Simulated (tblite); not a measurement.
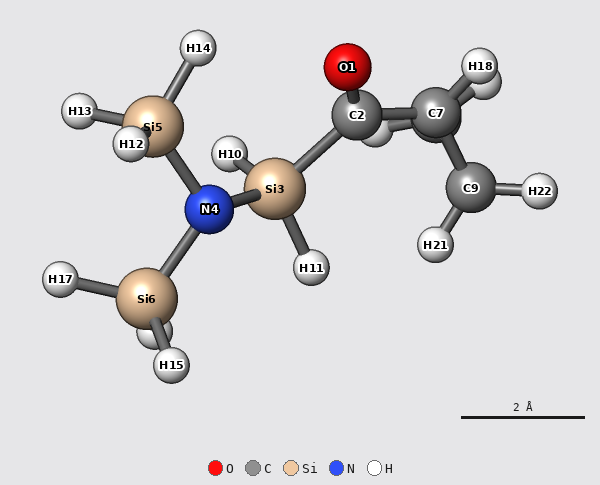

The starting structure (ball-and-stick view, seen at a tilt; atoms are numbered from 1 in the order of the input). Bond lengths as drawn: C–C 1.49 to 1.53 Å, C–H 1.09 to 1.13 Å, C–O 1.23 Å, C–Si 1.85 Å, H–Si 1.46 to 1.48 Å and N–Si 1.74 to 1.79 Å.

# Geometry relaxation, with input and output: C4H13NOSi3

The run: geometry relaxation of C4H13NOSi3, SMILES O=C([SiH2]N([SiH3])[SiH3])C1CC1. Method and program: GFN2-xTB geometry optimisation, gas phase (tblite 0.8.0).

It belongs to a series of runs on one base structure; here: H on C replaced by cPr.

Log
```
step      E/eV     max force
  0    -744.86034    2.171
  1    -745.05230    1.676
  2    -745.14883    1.187
  3    -745.19409    0.636
  4    -745.23962    0.545
  5    -745.27248    0.523
  6    -745.30163    0.420
  7    -745.31684    0.206
  8    -745.32744    0.309
  9    -745.33912    0.348
 10    -745.35483    0.342
 11    -745.37090    0.341
 12    -745.38441    0.240
 13    -745.39611    0.300
 14    -745.40861    0.302
 15    -745.42065    0.238
 16    -745.42954    0.227
 17    -745.43589    0.173
 18    -745.44170    0.178
 19    -745.44715    0.174
 20    -745.45154    0.162
 21    -745.45475    0.164
 22    -745.45737    0.137
 23    -745.45983    0.144
 24    -745.46184    0.116
 25    -745.46335    0.103
 26    -745.46474    0.109
 27    -745.46625    0.088
 28    -745.46769    0.092
 29    -745.46888    0.086
 30    -745.46995    0.105
 31    -745.47118    0.104
 32    -745.47264    0.128
 33    -745.47413    0.117
 34    -745.47559    0.091
 35    -745.47724    0.098
 36    -745.47933    0.122
 37    -745.48170    0.149
 38    -745.48389    0.111
 39    -745.48583    0.112
 40    -745.48783    0.103
 41    -745.49010    0.152
 42    -745.49238    0.151
 43    -745.49442    0.125
 44    -745.49637    0.129
 45    -745.49812    0.263
 46    -745.50098    0.170
 47    -745.50435    0.137
 48    -745.50777    0.124
 49    -745.50947    0.123
 50    -745.51191    0.145
 51    -745.51421    0.120
 52    -745.51725    0.169
 53    -745.52059    0.177
 54    -745.52429    0.192
 55    -745.52752    0.144
 56    -745.53046    0.149
 57    -745.53381    0.139
 58    -745.53970    0.233
 59    -745.54216    0.170
 60    -745.54450    0.082
 61    -745.54586    0.110
 62    -745.54716    0.140
 63    -745.54850    0.101
 64    -745.55012    0.099
 65    -745.55207    0.135
 66    -745.55436    0.223
 67    -745.55690    0.255
 68    -745.55923    0.194
 69    -745.56137    0.121
 70    -745.56318    0.171
 71    -745.56538    0.249
 72    -745.56784    0.243
 73    -745.57087    0.176
 74    -745.57441    0.177
 75    -745.57904    0.261
 76    -745.58382    0.306
 77    -745.58844    0.267
 78    -745.59296    0.164
 79    -745.59765    0.139
 80    -745.60360    0.202
 81    -745.60829    0.196
 82    -745.61323    0.138
 83    -745.61632    0.183
 84    -745.61901    0.244
 85    -745.62152    0.189
 86    -745.62511    0.103
 87    -745.62743    0.115
 88    -745.62982    0.100
 89    -745.63102    0.064
 90    -745.63209    0.079
 91    -745.63344    0.095
 92    -745.63465    0.120
 93    -745.63565    0.086
 94    -745.63646    0.055
 95    -745.63721    0.090
 96    -745.63785    0.105
 97    -745.63844    0.106
 98    -745.63909    0.087
 99    -745.63979    0.049
100    -745.64030    0.037
101    -745.64055    0.052
102    -745.64069    0.046
103    -745.64084    0.033
104    -745.64101    0.019
105    -745.64115    0.017
106    -745.64124    0.019
107    -745.64130    0.018
108    -745.64136    0.016
109    -745.64143    0.017
110    -745.64150    0.022
111    -745.64156    0.028
112    -745.64162    0.026
113    -745.64168    0.020
114    -745.64175    0.018
115    -745.64180    0.021
116    -745.64186    0.026
117    -745.64193    0.027
118    -745.64205    0.026
119    -745.64227    0.039
120    -745.64260    0.040
121    -745.64296    0.058
122    -745.64330    0.072
123    -745.64362    0.068
124    -745.64400    0.049
125    -745.64449    0.046
126    -745.64505    0.085
127    -745.64563    0.102
128    -745.64627    0.091
129    -745.64708    0.062
130    -745.64798    0.068
131    -745.64875    0.056
132    -745.64923    0.067
133    -745.64958    0.060
134    -745.65008    0.046
135    -745.65100    0.043
136    -745.65182    0.079
137    -745.65251    0.065
138    -745.65300    0.046
139    -745.65360    0.039
140    -745.65398    0.044
141    -745.65445    0.040
142    -745.65484    0.042
143    -745.65522    0.068
144    -745.65571    0.050
145    -745.65626    0.058
146    -745.65671    0.041
147    -745.65725    0.045
148    -745.65776    0.071
149    -745.65813    0.057
150    -745.65848    0.047
151    -745.65875    0.039
152    -745.65903    0.043
153    -745.65935    0.056
154    -745.65984    0.067
155    -745.66031    0.055
156    -745.66083    0.042
157    -745.66120    0.039
158    -745.66139    0.036
159    -745.66152    0.030
160    -745.66164    0.029
161    -745.66181    0.025
162    -745.66192    0.027
163    -745.66204    0.027
164    -745.66212    0.022
165    -745.66222    0.021
166    -745.66233    0.025
167    -745.66243    0.025
168    -745.66250    0.019
169    -745.66255    0.015
170    -745.66259    0.014
171    -745.66264    0.023
172    -745.66272    0.027
173    -745.66281    0.022
174    -745.66289    0.019
175    -745.66296    0.021
176    -745.66304    0.026
177    -745.66313    0.020
178    -745.66323    0.029
179    -745.66333    0.022
180    -745.66343    0.024
181    -745.66357    0.029
182    -745.66370    0.023
183    -745.66377    0.017
184    -745.66381    0.020
185    -745.66384    0.015
186    -745.66389    0.016
187    -745.66395    0.021
188    -745.66404    0.022
189    -745.66411    0.018
190    -745.66418    0.020
191    -745.66424    0.024
192    -745.66433    0.026
193    -745.66444    0.031
194    -745.66460    0.034
195    -745.66480    0.040
196    -745.66502    0.047
197    -745.66523    0.045
198    -745.66541    0.030
199    -745.66554    0.026
200    -745.66565    0.029
201    -745.66575    0.032
202    -745.66585    0.028
203    -745.66594    0.022
204    -745.66602    0.020
205    -745.66612    0.025
206    -745.66619    0.022
207    -745.66625    0.015
208    -745.66631    0.015
209    -745.66636    0.022
210    -745.66642    0.020
211    -745.66648    0.012
212    -745.66652    0.014
213    -745.66657    0.017
214    -745.66663    0.019
215    -745.66670    0.022
216    -745.66677    0.021
217    -745.66684    0.020
218    -745.66691    0.023
219    -745.66698    0.018
220    -745.66704    0.019
221    -745.66710    0.018
222    -745.66714    0.017
223    -745.66719    0.018
224    -745.66724    0.016
225    -745.66729    0.019
226    -745.66734    0.022
227    -745.66740    0.025
228    -745.66749    0.024
229    -745.66759    0.020
230    -745.66767    0.017
231    -745.66773    0.018
232    -745.66779    0.018
233    -745.66786    0.019
234    -745.66793    0.022
235    -745.66800    0.020
236    -745.66806    0.016
237    -745.66810    0.013
238    -745.66812    0.011
239    -745.66814    0.013
240    -745.66816    0.011
241    -745.66818    0.009
```

Trajectory as extended XYZ (Å, eV, eV/Å), 5 of the 242 frames kept, from step=0 to step=241
```
22
Properties=species:S:1:pos:R:3:forces:R:3 step=0 energy=-744.86034
O     0.3264    2.1614    0.5487    0.3790  -0.6520  -0.1730
C     0.8574    1.0838    0.2871    0.6670   1.8660   0.8860
Si   -0.1817   -0.3372   -0.2675   -1.2480  -1.2300  -0.1690
N    -1.8670   -0.1893    0.2460    0.4640  -1.1230  -0.8120
Si   -2.7551    1.1678   -0.3957   -0.0810   1.2230   0.1190
Si   -2.7825   -1.7234    0.1017    0.1340   0.2120   0.5610
C     2.3320    0.9556    0.4538   -0.2940   0.6480  -0.3100
C     3.1623    0.2449   -0.5844   -0.2190  -0.9730   0.4140
C     2.9821   -0.3430    0.8209    0.6830  -0.1080  -0.6730
H    -0.0608   -0.4024   -1.7358    0.0180  -0.0080  -0.0110
H     0.3530   -1.5995    0.2862   -0.2130   0.1560  -0.0310
H    -3.8694    1.4633    0.5182    0.0730  -0.2640  -0.0610
H    -3.2381    0.8988   -1.7541   -0.0800  -0.1210  -0.0370
H    -1.9642    2.4059   -0.5056   -0.0340  -0.3720   0.0650
H    -3.1306   -2.2567    1.4332    0.1300   0.2900  -0.1080
H    -2.0049   -2.7566   -0.5692    0.1580  -0.0020  -0.1050
H    -4.0021   -1.5226   -0.6677   -0.0880   0.0620  -0.0430
H     2.8225    1.8826    0.8057   -0.4940  -0.5300   0.1500
H     4.1584    0.6527   -0.7485   -0.5070  -0.0640  -0.5140
H     2.6079   -0.2602   -1.4283    1.0050   0.6610   1.0660
H     2.4258   -1.2952    0.8017    0.3550   0.9160   0.6130
H     3.8182   -0.2114    1.5511   -0.8070  -0.5850  -0.8250
22
Properties=species:S:1:pos:R:3:forces:R:3 step=60 energy=-745.54450
O     0.0272    1.6280    1.1083    0.0130   0.0020  -0.0460
C     0.7254    0.8488    0.4867   -0.0400  -0.0240  -0.0450
Si   -0.1284   -0.5303   -0.5594    0.0180   0.0010  -0.0200
N    -1.8349   -0.3629   -0.3393    0.0600  -0.0140   0.0000
Si   -2.5630    1.2318   -0.5057    0.0370  -0.0580   0.0030
Si   -2.8525   -1.7066    0.1131    0.0250   0.0200  -0.0330
C     2.1978    0.9960    0.4894   -0.0080  -0.0110   0.0280
C     3.0556    0.2883   -0.5239    0.0160   0.0190   0.0030
C     3.0444   -0.1940    0.8815   -0.0110  -0.0440  -0.0500
H     0.2096   -0.3016   -1.9769   -0.0260  -0.0050   0.0560
H     0.3394   -1.8585   -0.1478   -0.0590   0.0540   0.0170
H    -3.2580    1.5938    0.7249    0.0600  -0.0110   0.0400
H    -3.5398    1.1014   -1.5946   -0.0400  -0.0010  -0.0100
H    -1.5346    2.1769   -0.9175   -0.0250   0.0150  -0.0230
H    -2.9575   -1.8000    1.5709   -0.0010   0.0150   0.0300
H    -2.2360   -2.9200   -0.4249    0.0290   0.0070  -0.0060
H    -4.1733   -1.5125   -0.4836    0.0100   0.0290   0.0020
H     2.5421    1.9600    0.8463   -0.0350   0.0440   0.0370
H     3.9299    0.8144   -0.8771   -0.0040  -0.0030  -0.0180
H     2.5642   -0.3092   -1.2745    0.0200   0.0090   0.0120
H     2.5215   -1.1112    1.0993    0.0360  -0.0420   0.0210
H     3.9105   -0.0133    1.5024   -0.0760  -0.0030   0.0020
22
Properties=species:S:1:pos:R:3:forces:R:3 step=120 energy=-745.64260
O    -0.0776    1.7750    0.5626   -0.0260   0.0200   0.0040
C     0.6766    0.8708    0.2443    0.0050  -0.0340   0.0000
Si   -0.1099   -0.6375   -0.6502    0.0260   0.0270  -0.0140
N    -1.7884   -0.3984   -0.3783    0.0190   0.0170   0.0030
Si   -2.4245    1.2549   -0.3760    0.0000   0.0200   0.0280
Si   -2.8479   -1.7030    0.0725    0.0110  -0.0090  -0.0200
C     2.1156    0.9849    0.5290   -0.0040  -0.0100  -0.0160
C     3.1172    0.3968   -0.4377    0.0010   0.0140  -0.0060
C     2.9233   -0.2400    0.8882   -0.0070   0.0140  -0.0100
H     0.2528   -0.5465   -2.0741   -0.0170  -0.0150   0.0150
H     0.3479   -1.9052   -0.0799    0.0020   0.0150   0.0020
H    -2.5943    1.7542    0.9817    0.0020  -0.0030  -0.0040
H    -3.7773    1.0826   -0.9372   -0.0140  -0.0150  -0.0010
H    -1.6896    2.0464   -1.3533    0.0110   0.0100  -0.0050
H    -2.9832   -1.7746    1.5313   -0.0050   0.0050   0.0090
H    -2.2249   -2.9261   -0.4359   -0.0020  -0.0220  -0.0030
H    -4.1500   -1.4937   -0.5523   -0.0100   0.0020  -0.0060
H     2.3893    1.9145    1.0192   -0.0020  -0.0060  -0.0110
H     4.0138    0.9701   -0.6214    0.0030  -0.0180   0.0220
H     2.7326   -0.1058   -1.3109   -0.0150  -0.0130   0.0190
H     2.4035   -1.1834    0.9320    0.0260   0.0080   0.0090
H     3.6846   -0.1167    1.6442   -0.0040  -0.0070  -0.0140
22
Properties=species:S:1:pos:R:3:forces:R:3 step=181 energy=-745.66357
O    -0.0036    1.9261    0.2035   -0.0100   0.0130   0.0050
C     0.7219    0.9604    0.0313   -0.0050  -0.0290  -0.0020
Si   -0.1007   -0.6703   -0.5286    0.0020  -0.0130   0.0120
N    -1.7659   -0.3804   -0.2513    0.0060  -0.0030   0.0000
Si   -2.4064    1.2431    0.0891    0.0030   0.0070   0.0040
Si   -2.8893   -1.7075   -0.3732    0.0000  -0.0090   0.0060
C     2.1732    1.0867    0.2276   -0.0150   0.0020   0.0040
C     3.1231    0.1205   -0.4329    0.0020   0.0100   0.0010
C     2.8946    0.0256    1.0299    0.0080   0.0040   0.0000
H     0.2292   -0.8592   -1.9509    0.0040  -0.0040  -0.0040
H     0.3999   -1.8070    0.2543   -0.0030   0.0170   0.0000
H    -2.0931    1.6444    1.4564    0.0000  -0.0080  -0.0160
H    -3.8623    0.9876    0.0885    0.0000   0.0040   0.0040
H    -2.1651    2.1224   -1.0470    0.0100   0.0070   0.0040
H    -3.5251   -1.9152    0.9285   -0.0020  -0.0060  -0.0110
H    -2.1023   -2.8835   -0.7517   -0.0110   0.0090   0.0080
H    -3.8840   -1.4274   -1.4074    0.0060   0.0020  -0.0010
H     2.5098    2.1089    0.3699    0.0010   0.0000  -0.0080
H     4.0613    0.5190   -0.7886   -0.0030  -0.0040   0.0020
H     2.6978   -0.6430   -1.0644    0.0050   0.0080  -0.0030
H     2.3112   -0.7969    1.4096   -0.0110  -0.0130  -0.0030
H     3.6653    0.3651    1.7050    0.0110   0.0050  -0.0010
22
Properties=species:S:1:pos:R:3:forces:R:3 step=241 energy=-745.66818
O    -0.0235    1.8786    0.2783   -0.0090   0.0020   0.0020
C     0.7108    0.9185    0.1074    0.0050  -0.0040  -0.0050
Si   -0.1088   -0.7450   -0.3501   -0.0020  -0.0060   0.0050
N    -1.7784   -0.3940   -0.2154   -0.0020   0.0010   0.0040
Si   -2.3961    1.2417    0.1185    0.0060   0.0000  -0.0040
Si   -2.9314   -1.6758   -0.4706    0.0010   0.0090   0.0020
C     2.1646    1.0851    0.2392    0.0060   0.0000   0.0060
C     3.1143    0.1886   -0.5165    0.0000   0.0000   0.0030
C     2.9779    0.0270    0.9515    0.0010   0.0000  -0.0020
H     0.2937   -1.0998   -1.7201    0.0030   0.0040  -0.0020
H     0.3258   -1.7923    0.5839   -0.0010   0.0040   0.0010
H    -2.1262    1.6136    1.5024   -0.0010   0.0000  -0.0020
H    -3.8564    1.0127    0.0654   -0.0010  -0.0010   0.0020
H    -2.1141    2.1306   -1.0019   -0.0010  -0.0020   0.0020
H    -3.7503   -1.8407    0.7295   -0.0010   0.0040  -0.0010
H    -2.1528   -2.8908   -0.7163    0.0050  -0.0050  -0.0030
H    -3.7560   -1.3691   -1.6387   -0.0030  -0.0030   0.0010
H     2.4707    2.1152    0.3950    0.0000   0.0000  -0.0030
H     4.0106    0.6445   -0.9094   -0.0010   0.0010   0.0010
H     2.6860   -0.5668   -1.1547    0.0000  -0.0020  -0.0030
H     2.4545   -0.8363    1.3279   -0.0020  -0.0030   0.0010
H     3.7746    0.3739    1.5923   -0.0040   0.0010  -0.0020
```

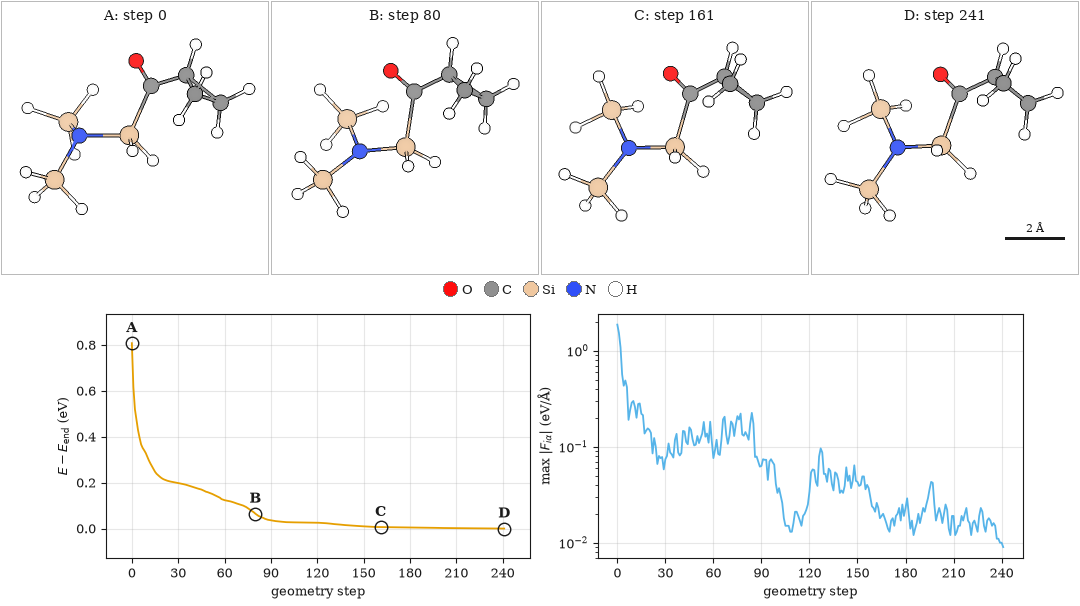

Frames of the relaxation (ball-and-stick view, seen at a tilt) above the curves, on which the letters mark them (steps are counted from 0).

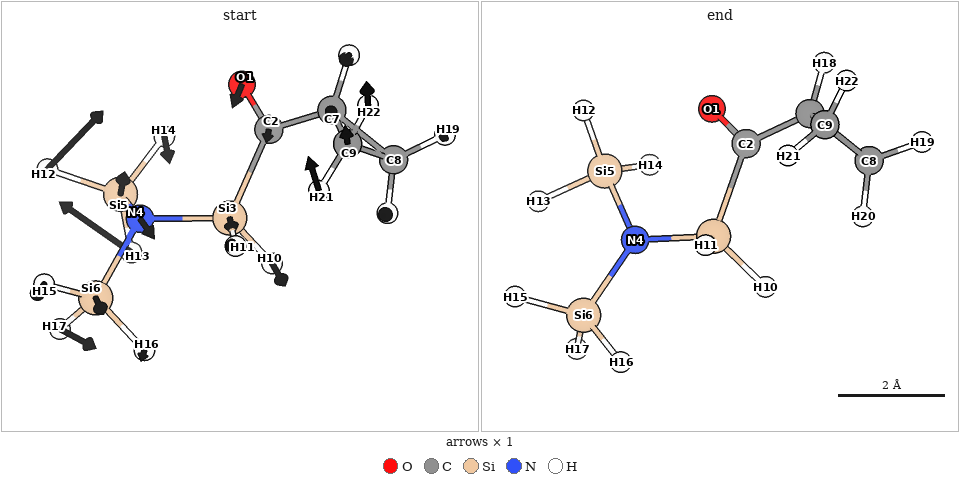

Before (left) and after (right) the relaxation, at one scale (ball-and-stick view, seen at a tilt). The black arrows give the displacements, at true length. After 241 geometry steps the energy has fallen by 0.808 eV. Largest force component: 1.9 eV/Å at the start, 0.009 eV/Å at the end. The largest move after the best rigid fit is that of H12, 2.00 Å. Largest moves by element: H 2.00 Å, Si 0.62 Å, O 0.52 Å, N 0.52 Å, C 0.39 Å. Distances before and after: C2–Si3 1.846 → 1.910 Å, Si3–N4 1.768 → 1.711 Å, C8–H20 1.129 → 1.078 Å, C8–C9 1.534 → 1.483 Å. Among the angles that change: H12–Si5–H14 106.5° → 122.6°, N4–Si5–H13 111.5° → 101.2°, C2–Si3–N4 112.6° → 102.8°. (Atoms are counted from 1 in the order of the input.)

The run was set up as follows.

Input file
```
{"job": {"kind": "relax", "xc": "GFN2-xTB", "basis": "xTB"}, "charge": 0, "multiplicity": 1}
O      0.326400     2.161400     0.548700
C      0.857400     1.083800     0.287100
Si    -0.181700    -0.337200    -0.267500
N     -1.867000    -0.189300     0.246000
Si    -2.755100     1.167800    -0.395700
Si    -2.782500    -1.723400     0.101700
C      2.332000     0.955600     0.453800
C      3.162300     0.244900    -0.584400
C      2.982100    -0.343000     0.820900
H     -0.060800    -0.402400    -1.735800
H      0.353000    -1.599500     0.286200
H     -3.869400     1.463300     0.518200
H     -3.238100     0.898800    -1.754100
H     -1.964200     2.405900    -0.505600
H     -3.130600    -2.256700     1.433200
H     -2.004900    -2.756600    -0.569200
H     -4.002100    -1.522600    -0.667700
H      2.822500     1.882600     0.805700
H      4.158400     0.652700    -0.748500
H      2.607900    -0.260200    -1.428300
H      2.425800    -1.295200     0.801700
H      3.818200    -0.211400     1.551100
```

The first line tells a small driver script what to run in tblite; the rest is the geometry in Å.

Launch command:
```bash
OMP_NUM_THREADS=1 python <driver script> task.json out
```

Key numbers

| quantity | value |
| --- | --- |
| outcome | converged |
| total energy | −745.6682 eV |
| hardware | 1 CPU thread, shared host |
| wall time | 8.3 s |
| peak memory | 0.18 GiB |

Hardware used: one thread of Intel Xeon at 2.5 GHz. The machine was shared with other jobs.
